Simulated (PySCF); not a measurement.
## NMR shielding calculation, with input and output: C₅H₁₁NOS

- system: C₅H₁₁NOS
- method: GIAO PBE0/3-21G NMR shielding, non-relativistic, gas phase (PySCF 2.14.0)

The geometry comes from this level: GFN2-xTB. It belongs to a series of runs on one base structure; here: PBE0/3-21G; grid level 4; guess sap. Figures and captions count atoms from 1; the log counts them from 0 in places.

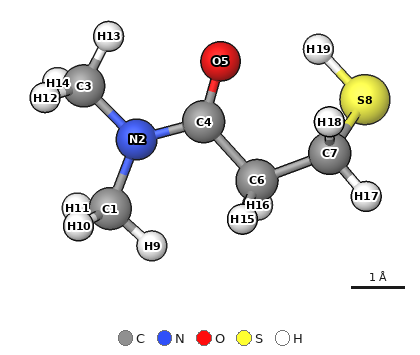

*The structure (ball-and-stick view, seen on its broad side; atoms are numbered from 1 in the order of the input).*

Bond lengths as drawn: C–C 1.52 Å, C–H 1.08 to 1.09 Å, C–N 1.35 to 1.45 Å, C–O 1.22 Å, C–S 1.83 Å and H–S 1.33 Å.

### The input
```
{"job": {"kind": "nmr", "xc": "PBE0", "basis": "3-21G", "pop": true, "grid": 4, "scf": {"guess": "sap"}}, "charge": 0, "multiplicity": 1}
C     -1.912981    -0.749237    -0.251978
N     -1.086826     0.392563     0.047855
C     -1.799530     1.651028     0.071020
C      0.231220     0.378624     0.343424
O      0.839050     1.405040     0.598050
C      0.924165    -0.979417     0.339751
C      2.392150    -0.851275     0.725467
S      3.372653    -0.008601    -0.563902
H     -1.323347    -1.646704    -0.402708
H     -2.624192    -0.925991     0.561383
H     -2.481592    -0.552438    -1.164478
H     -2.606250     1.613833     0.806175
H     -1.097965     2.437156     0.340794
H     -2.223309     1.864138    -0.912697
H      0.426292    -1.638083     1.056284
H      0.853796    -1.420749    -0.657392
H      2.844960    -1.834998     0.841523
H      2.503269    -0.282905     1.647963
H      2.758633     1.157268    -0.403667
```

The first line tells a small driver script what to run in PySCF; the rest is the geometry in Å.

Command:
```bash
OMP_NUM_THREADS=1 python <driver script> task.json out
```

### The program's output
```
final grid: 400656 points
cycle   1  E = -650.1850657002  dE =  6.083e+01  |g| = 7.971e+00  |ddm| = 6.049e+01
cycle   2  E = -493.3217883153  dE =  1.569e+02  |g| = 1.373e+01  |ddm| = 7.194e+01
cycle   3  E = -681.3536752706  dE = -1.880e+02  |g| = 8.875e+00  |ddm| = 3.528e+01
cycle   4  E = -711.1052599310  dE = -2.975e+01  |g| = 4.510e+00  |ddm| = 1.679e+01
cycle   5  E = -717.4738549105  dE = -6.369e+00  |g| = 3.204e+00  |ddm| = 1.184e+01
cycle   6  E = -720.9145322668  dE = -3.441e+00  |g| = 7.392e-01  |ddm| = 4.343e+00
cycle   7  E = -720.9193470556  dE = -4.815e-03  |g| = 7.609e-01  |ddm| = 1.555e+00
cycle   8  E = -721.0100400445  dE = -9.069e-02  |g| = 3.765e-01  |ddm| = 9.947e-01
cycle   9  E = -721.0403530423  dE = -3.031e-02  |g| = 1.015e-01  |ddm| = 3.441e-01
cycle  10  E = -721.0433299359  dE = -2.977e-03  |g| = 4.390e-02  |ddm| = 1.950e-01
cycle  11  E = -721.0437092216  dE = -3.793e-04  |g| = 1.975e-02  |ddm| = 6.845e-02
cycle  12  E = -721.0438024220  dE = -9.320e-05  |g| = 4.022e-03  |ddm| = 2.838e-02
cycle  13  E = -721.0438069881  dE = -4.566e-06  |g| = 6.486e-04  |ddm| = 6.209e-03
cycle  14  E = -721.0438070859  dE = -9.781e-08  |g| = 2.438e-04  |ddm| = 9.880e-04
cycle  15  E = -721.0438070981  dE = -1.227e-08  |g| = 6.159e-05  |ddm| = 2.635e-04
cycle  16  E = -721.0438070990  dE = -8.920e-10  |g| = 2.238e-05  |ddm| = 9.157e-05
converged SCF energy = -721.0438070990

GIAO shielding tensors (ppm)
atom      isotropic    diamagn.    paramagn.     s11        s22        s33       span
  0 C      175.023     245.014     -69.991    158.400    160.697    205.971     47.571
  1 N      185.870     323.067    -137.197     96.406    207.918    253.285    156.879
  2 C      177.757     245.404     -67.648    153.795    170.837    208.638     54.843
  3 C       61.376     238.487    -177.111    -10.033     70.620    123.543    133.576
  4 O      -13.744     398.738    -412.482   -291.103   -114.058    363.929    655.032
  5 C      174.426     245.120     -70.694    161.728    170.393    191.156     29.427
  6 C      186.021     245.987     -59.967    170.666    189.348    198.049     27.383
  7 S      681.643    1049.099    -367.456    566.018    643.889    835.022    269.003
  8 H       29.900      29.913      -0.013     23.893     31.677     34.130     10.237
  9 H       30.210      30.480      -0.270     25.692     27.627     37.311     11.619
 10 H       30.205      30.512      -0.307     25.571     27.922     37.122     11.552
 11 H       30.867      30.459       0.408     25.730     28.636     38.234     12.504
 12 H       28.242      29.434      -1.192     21.493     29.118     34.115     12.623
 13 H       30.860      30.142       0.718     25.771     28.765     38.045     12.274
 14 H       30.473      31.543      -1.070     23.860     31.412     36.147     12.287
 15 H       30.713      29.941       0.772     25.445     32.411     34.284      8.839
 16 H       31.195      31.643      -0.448     24.422     29.927     39.237     14.814
 17 H       30.129      29.983       0.146     24.841     28.815     36.730     11.889
 18 H       30.218      28.832       1.386     20.319     32.287     38.046     17.727
```

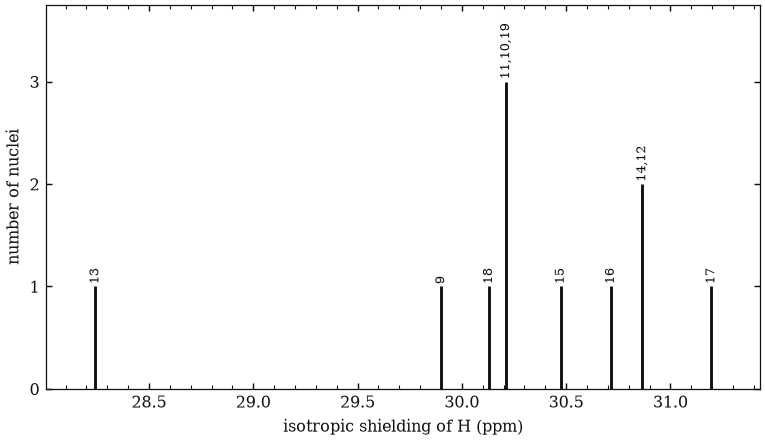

*Isotropic shieldings of the hydrogen nuclei in this fixed geometry, labelled by atom number; shielding grows to the right, so chemical shift grows to the left.*

The least shielded is H13 (28.2 ppm), the most shielded H17 (31.2 ppm).

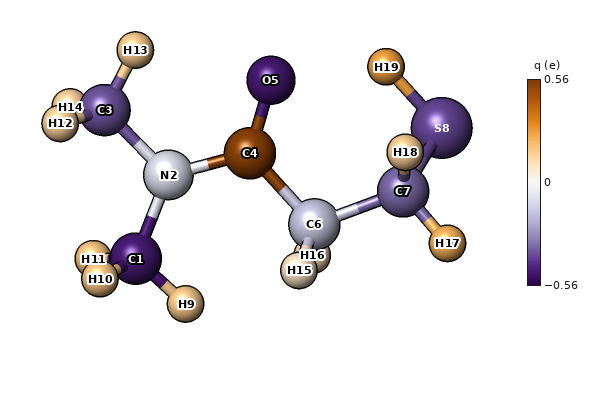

*ESP-fitted charges, as the colour of each atom (ball-and-stick view, seen at a tilt; atoms are numbered from 1 in the order of the input).*

By element: C −0.48 to +0.53, N −0.09, O −0.48, S −0.40 and H +0.08 to +0.27 e.

### Key numbers

| quantity | value |
| --- | --- |
| outcome | converged |
| total energy | −721.043807 hartree |
| HOMO | −6.34 eV |
| LUMO | 0.97 eV |
| dipole moment | 5.20 D |
| isotropic shielding, C | 61.4 to 186.0 ppm |
| isotropic shielding, N | 185.9 ppm |
| isotropic shielding, O | −13.7 ppm |
| isotropic shielding, S | 681.6 ppm |
| isotropic shielding, H | 28.2 to 31.2 ppm |
| hardware | 1 CPU thread, shared host |
| wall time | 35 s |
| peak memory | 0.61 GiB |

Settings chosen away from the usual ones: PBE0/3-21G; grid level 4; guess sap.

Hardware used: one thread of Arm Neoverse V1. The machine was shared with other jobs.
